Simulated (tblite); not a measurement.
# Molecular dynamics, with input and output: C₃H₁₁OPSi₂

The run: molecular dynamics of C₃H₁₁OPSi₂. Method and program: GFN2-xTB Langevin dynamics, gas phase (tblite 0.8.0).

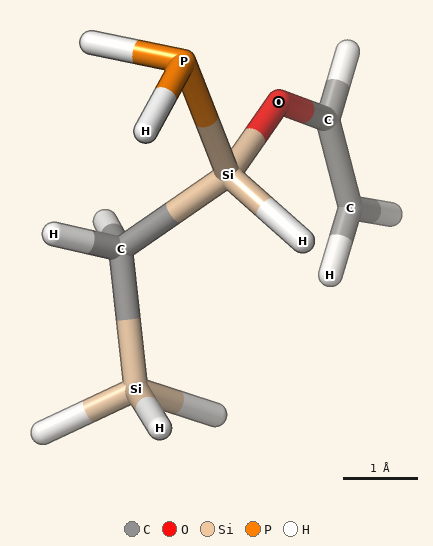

Fig. 1: The structure as given in the input (stick view, seen at a tilt).

### Input file
```
{"job": {"kind": "md", "xc": "GFN2-xTB", "basis": "xTB", "temperature": 300, "steps": 2000, "every": 50}, "charge": 0, "multiplicity": 1}
C     -1.749154     2.015090    -0.315956
C     -2.365822     0.849245    -0.360291
O     -1.824076    -0.349822    -0.088012
Si    -0.302497    -0.804911     0.291132
P     -0.675061    -2.975766     0.690641
C      0.933877    -0.458834    -1.127373
Si     2.303215     0.820204    -0.794247
H     -2.274900     2.922501    -0.544736
H     -0.711566     2.092186    -0.045795
H     -3.412244     0.761517    -0.629279
H      0.136162    -0.156288     1.534947
H     -0.475138    -3.392043    -0.613650
H      0.641078    -3.225183     1.031288
H      1.420127    -1.394943    -1.405384
H      0.369917    -0.143743    -2.007202
H      3.049265     0.444700     0.407715
H      1.718668     2.152161    -0.619170
H      3.209387     0.850247    -1.945805
```

The first line tells a small driver script what to run in tblite; the rest is the geometry in Å.

Run on 1 CPU thread, shared host.

Run as:
```bash
OMP_NUM_THREADS=1 python <driver script> task.json out
```

### Log
```
t/fs     T/K      E/eV
    0.0   254.5   -600.83038
   25.0   231.6   -600.54281
   50.0   192.1   -600.41360
   75.0   157.8   -600.27102
  100.0   282.3   -600.43883
  125.0   242.9   -600.27237
  150.0   257.2   -600.25428
  175.0   299.6   -600.25583
  200.0   245.9   -600.23592
  225.0   230.0   -600.23076
  250.0   266.1   -600.21269
  275.0   317.7   -600.22803
  300.0   316.1   -600.00578
  325.0   336.9   -600.15250
  350.0   386.5   -600.33169
  375.0   337.6   -600.16492
  400.0   250.8   -600.11576
  425.0   326.7   -600.13417
  450.0   229.1   -600.04521
  475.0   321.3   -600.29583
  500.0   295.2   -600.19826
  525.0   275.0   -600.15742
  550.0   359.7   -600.35624
  575.0   349.0   -600.17317
  600.0   327.5   -600.01440
  625.0   334.4   -599.98027
  650.0   358.6   -600.00719
  675.0   299.0   -600.02275
  700.0   369.0   -600.17672
  725.0   370.3   -600.15080
  750.0   295.8   -600.14912
  775.0   297.5   -600.31110
  800.0   306.6   -600.24520
  825.0   355.1   -600.37085
  850.0   193.8   -600.25937
  875.0   287.0   -600.22669
  900.0   295.3   -600.43239
  925.0   264.8   -600.21756
  950.0   216.6   -600.22815
  975.0   271.4   -600.30228
 1000.0   280.8   -600.25998
```

### Trajectory as extended XYZ (Å, eV, eV/Å), 6 of the 41 frames kept, from step=0 to step=40
```
18
Properties=species:S:1:pos:R:3:forces:R:3 step=0 time_fs=0.0 energy=-600.83038 temperature=254.5
C    -1.7492    2.0151   -0.3160    0.0067   0.0045  -0.0002
C    -2.3658    0.8492   -0.3603    0.0060   0.0057  -0.0016
O    -1.8241   -0.3498   -0.0880   -0.0065  -0.0073  -0.0010
Si   -0.3025   -0.8049    0.2911    0.0026   0.0044  -0.0021
P    -0.6751   -2.9758    0.6906    0.0045  -0.0001  -0.0020
C     0.9339   -0.4588   -1.1274   -0.0005  -0.0028  -0.0051
Si    2.3032    0.8202   -0.7942   -0.0007   0.0027  -0.0056
H    -2.2749    2.9225   -0.5447    0.0011   0.0020  -0.0030
H    -0.7116    2.0922   -0.0458   -0.0012  -0.0052   0.0021
H    -3.4122    0.7615   -0.6293   -0.0042  -0.0077   0.0028
H     0.1362   -0.1563    1.5349   -0.0040  -0.0014  -0.0049
H    -0.4751   -3.3920   -0.6136    0.0007   0.0013   0.0056
H     0.6411   -3.2252    1.0313   -0.0045  -0.0012  -0.0008
H     1.4201   -1.3949   -1.4054   -0.0003  -0.0002   0.0052
H     0.3699   -0.1437   -2.0072    0.0003   0.0049   0.0060
H     3.0493    0.4447    0.4077    0.0013  -0.0007  -0.0023
H     1.7187    2.1522   -0.6192    0.0018   0.0032   0.0061
H     3.2094    0.8502   -1.9458   -0.0032  -0.0019   0.0008
18
Properties=species:S:1:pos:R:3:forces:R:3 step=8 time_fs=200.0 energy=-600.23592 temperature=245.9
C    -2.0304    1.7221    0.5148   -0.6635  -0.1540  -0.0664
C    -2.3912    0.4669    0.3203   -0.1165   0.3676  -0.1428
O    -1.6877   -0.5587   -0.1717    0.6300   0.0156   0.1717
Si   -0.2043   -1.1412    0.1957   -0.2749  -0.3253   0.8308
P    -0.7668   -3.3595    0.1486    0.8400   0.3168  -0.4984
C     0.9847   -0.5770   -1.1585    0.6876  -1.2768  -0.6664
Si    2.0690    1.0037   -1.1122   -0.7714   0.7289  -0.2351
H    -2.7659    2.4432    0.9256    1.0387  -0.5821  -0.5152
H    -1.0580    1.9475    0.1496    0.4777   0.7798   0.3394
H    -3.3779    0.1524    0.4899   -1.3457  -0.3500   0.4852
H     0.2644   -0.7568    1.5503   -0.1290   0.0391  -0.2362
H     0.5011   -3.6992   -0.3627   -0.4725  -0.0358   0.0274
H    -0.3274   -3.6882    1.4099   -0.0358   0.0964   0.2716
H     1.6841   -1.4425   -1.3923   -0.4250   0.9238   0.4846
H     0.2836   -0.6798   -1.9868    0.1833   0.7004  -0.5679
H     2.9579    0.8392    0.0160    0.0812   0.0548   0.4498
H     1.3367    2.3713   -1.1081    0.3313  -1.1299   0.1575
H     2.9686    1.1328   -2.2531   -0.0357  -0.1692  -0.2895
18
Properties=species:S:1:pos:R:3:forces:R:3 step=16 time_fs=400.0 energy=-600.11576 temperature=250.8
C    -1.6177    1.1754    1.0722   -1.1878  -0.1142   0.5199
C    -2.0228    0.2959    0.1677   -0.4022  -0.1949   0.6285
O    -1.1774   -0.5589   -0.4439   -0.4364  -0.0145  -0.4991
Si    0.1459   -1.3747    0.0727   -0.1300   0.3496   0.2266
P    -0.2509   -3.6383   -0.0408   -0.5785   0.4992  -1.9847
C     1.5749   -0.6623   -1.0121   -0.3957   1.0675   0.9561
Si    1.7521    1.2952   -0.9649   -0.2233  -0.3080  -1.0515
H    -2.3127    1.6693    1.7801    0.6701  -0.1222  -1.0357
H    -0.5739    1.2504    1.2094    0.6613   0.3167   0.4115
H    -3.0931    0.1415   -0.0431    0.5921  -0.0756  -0.1290
H     0.2397   -1.0285    1.5149    0.2193  -0.1054  -0.1499
H     0.3133   -3.7312    1.1365    0.6361  -0.4449   1.7703
H    -1.5677   -3.7982    0.4126    0.3926   0.3985   0.0982
H     2.5604   -1.0225   -0.7207   -0.2276  -0.4079  -0.3249
H     1.2827   -0.9412   -2.0051    0.4185  -0.2375  -0.5784
H     2.2323    1.5768    0.3956   -0.1699   0.1849  -0.1625
H     0.5271    1.9556   -1.5360    0.2851  -0.3210   0.6681
H     2.7137    1.8268   -2.0116   -0.1237  -0.4703   0.6366
18
Properties=species:S:1:pos:R:3:forces:R:3 step=24 time_fs=600.0 energy=-600.01440 temperature=327.5
C    -2.0444    1.0386    1.2741   -1.6342   0.5083   0.5235
C    -2.0876    0.1835    0.2722   -1.4847   0.1710  -0.4242
O    -1.2951   -0.8950    0.1678    0.1313   0.3193  -0.6543
Si    0.2946   -1.1987    0.0388   -0.3777  -1.0044  -0.0450
P     0.1599   -3.4438    0.0549    0.2686  -0.1454   0.3957
C     1.1897   -0.5204   -1.4779   -2.2692  -0.2776   0.0913
Si    1.5485    1.2977   -1.4417   -0.1762   0.3856  -0.3692
H    -2.9031    1.7078    1.5729    1.3765  -0.6223  -0.8629
H    -1.2917    0.8926    1.9937    0.7137   0.1464   0.7374
H    -2.9316    0.2595   -0.4687    0.9951  -0.3658   0.4798
H     1.0209   -0.8279    1.1860    0.6198   0.6225   1.2242
H     1.5997   -3.5590    0.0582   -0.9780  -0.0586   0.4736
H    -0.1670   -3.5982    1.4801    0.7496   0.2045  -1.1372
H     1.9340   -1.1785   -1.8311    0.8555  -0.4521  -0.2959
H     0.3288   -0.5965   -2.1740    0.5506  -0.0410  -0.3538
H     2.4752    1.6340   -0.4122    0.9604   0.0995   0.3065
H     0.4219    2.0666   -0.9599   -0.6081   0.1630  -0.0696
H     1.7411    1.5696   -2.8619    0.3069   0.3470  -0.0199
18
Properties=species:S:1:pos:R:3:forces:R:3 step=32 time_fs=800.0 energy=-600.24520 temperature=306.6
C    -1.9826    1.2639    0.7889    1.6443  -0.9339   0.9081
C    -2.0513    0.3092   -0.1235   -1.0413   0.8951  -1.2379
O    -1.1878   -0.6714   -0.4349    0.2278  -0.1523   0.2710
Si    0.1278   -1.4253    0.2358   -0.6020   0.8176   0.6106
P    -0.0016   -3.6427   -0.0014   -0.7556   0.3101  -1.4301
C     1.6703   -0.7512   -0.6070    0.7673  -0.3046   0.2013
Si    1.6166    0.9907   -1.3186    0.1521   1.1756   0.3236
H    -2.7930    1.8594    1.1050   -0.4590   0.5702  -0.3679
H    -1.0963    1.3053    1.4262   -0.3761  -0.1024   0.0403
H    -2.8729    0.4892   -0.8765    0.6374  -1.0641   0.6217
H     0.2301   -1.1081    1.7264   -0.1169  -0.0681  -0.6924
H     1.1954   -3.8258    0.5760    0.6599  -0.1663   0.6565
H    -0.7715   -3.7805    1.1023   -0.1086  -0.2394   0.6546
H     2.4868   -0.7995    0.1199   -0.1605   0.4076   0.3974
H     2.1193   -1.4153   -1.3349   -0.5142  -0.3460  -0.6216
H     1.1894    1.9491   -0.1847    0.2728  -0.6526  -0.8610
H     0.8189    1.2708   -2.5458    0.1575  -0.2655   0.4903
H     3.0521    1.2196   -1.6599   -0.3851   0.1191   0.0353
18
Properties=species:S:1:pos:R:3:forces:R:3 step=40 time_fs=1000.0 energy=-600.25998 temperature=280.8
C    -1.8398    1.3850    0.4700    0.9255  -1.6680  -0.1939
C    -1.9340    0.2320   -0.2400   -0.8176   1.3339   0.1694
O    -1.0930   -0.8105   -0.3217    0.1076   0.1426   0.3292
Si    0.2445   -1.3779    0.4710   -0.6620   0.6227   0.0128
P     0.0184   -3.5341   -0.1275    1.2981  -0.9822   1.0189
C     1.7004   -0.2506   -0.1828   -0.7161  -1.4743   0.1215
Si    1.4912    0.3939   -1.9448   -0.3748   1.4086   0.0723
H    -2.6107    2.1419    0.5352    0.2273  -0.4107  -0.3196
H    -0.9368    1.5502    1.0931   -0.8021  -0.1404  -0.4830
H    -2.8050    0.0332   -0.9101    0.5370   0.3352   0.6226
H    -0.1929   -1.4706    1.9133    0.5382   0.4796  -0.3396
H     1.3173   -4.0431    0.3280   -0.7721   0.6670  -0.8112
H    -0.3721   -3.9553    1.1690   -0.3892   0.3013  -0.5408
H     1.8510    0.5286    0.5219    0.3168   0.6134   0.5033
H     2.5732   -0.8905   -0.2201    0.4072   0.0429   0.2874
H     0.4707    1.5070   -2.0165    0.4102  -0.5576   0.0827
H     1.0851   -0.7134   -2.7477   -0.1057  -0.5074  -0.5442
H     2.7658    1.0232   -2.3528   -0.1283  -0.2067   0.0123
```

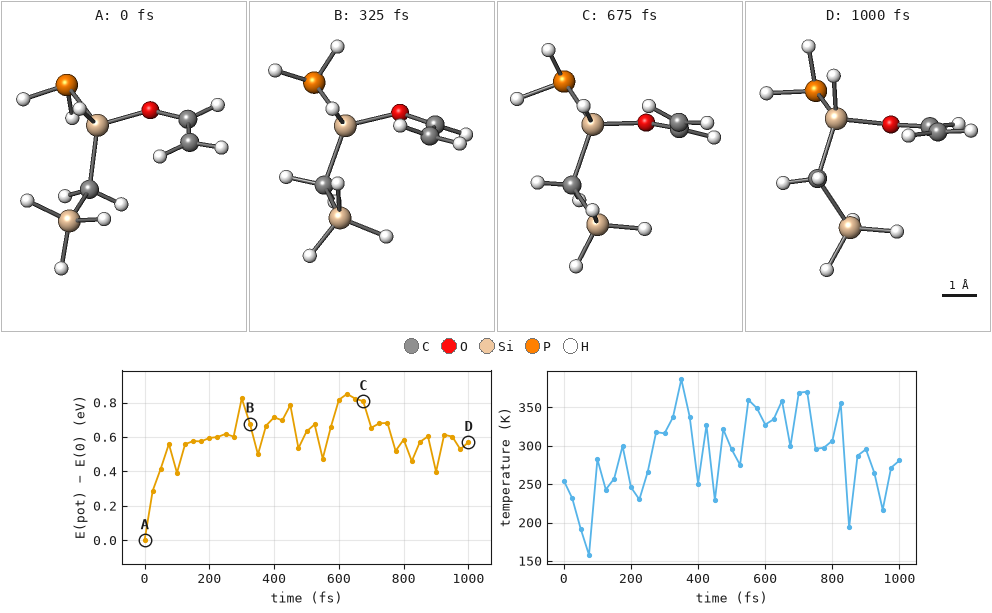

Fig. 2: Frames of the molecular dynamics (ball-and-stick, seen at a tilt) above the curves, on which the letters mark them. The trajectory kept here has 41 frames over 1000 fs. The temperature starts at 254 K, ranges from 158 to 386 K and averages 305 K over the second half. The potential energy ends 0.570 eV above its first value. After an unweighted best fit of the last frame on the first, the root-mean-square displacement is 1.75 Å, and H16 has moved furthest (3.48 Å).

### Key numbers

```json
{"quantity": "outcome", "value": "finished"}
{"quantity": "mean temperature over the second half", "value": "305 K"}
{"quantity": "trajectory", "value": "41 frames kept, 1000 fs"}
{"quantity": "wall time", "value": "66 s"}
{"quantity": "peak memory", "value": "0.18 GiB"}
```

Hardware used: one thread of Intel Xeon at 2.5 GHz. The machine was shared with other jobs.
